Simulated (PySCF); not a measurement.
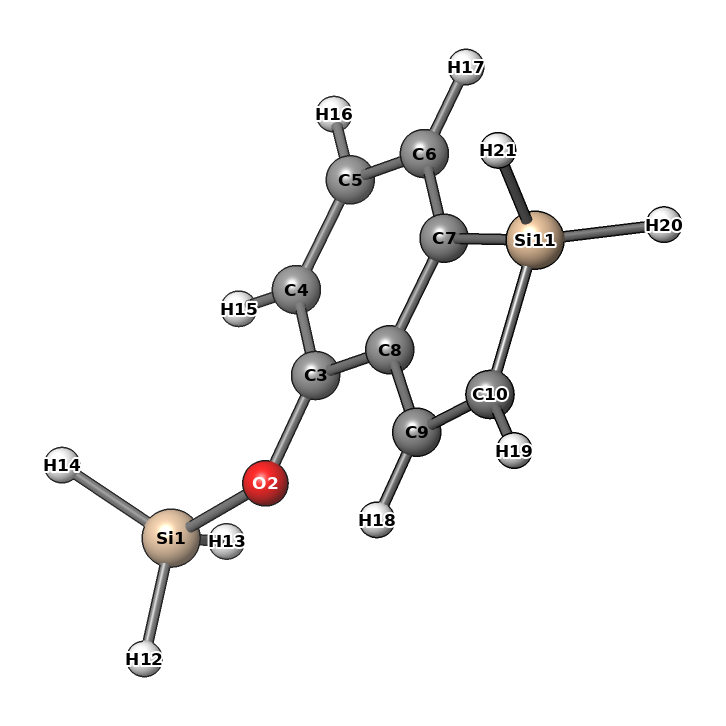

Computed geometry: PBE0-D3(BJ)/def2-SVP optimisation. No frequency run is at hand to confirm it as a minimum. Method: GIAO PBE0/pcSseg-1 NMR shielding, non-relativistic, gas phase (PySCF 2.14.0), and the same with a continuum solvent (IEF-PCM, Bondi radii x 1.2, gas-phase geometry).

How do dipole (D), HOMO–LUMO gap (eV), σ(H15) (ppm), σ(H16) (ppm), σ(Si1) (ppm) change in acetonitrile (ε = 35.7), dimethylsulfoxide (ε = 46.8)?

```tsv
medium	dipole (D)	HOMO–LUMO gap (eV)	σ(H15) (ppm)	σ(H16) (ppm)	σ(Si1) (ppm)
gas phase	1.52	4.94	24.55	23.99	387.8
acetonitrile	1.92	4.94	24.18	23.67	385.3
dimethylsulfoxide	1.92	4.94	24.17	23.66	385.3
```

Cost: 3 timed runs behind this (PBE0/pcSseg-1 NMR shielding; inputs of 21 atoms) needed 60 to 72 s of wall time each, on one thread of Arm Neoverse V1. The hosts were shared with other jobs, which can slow a run.
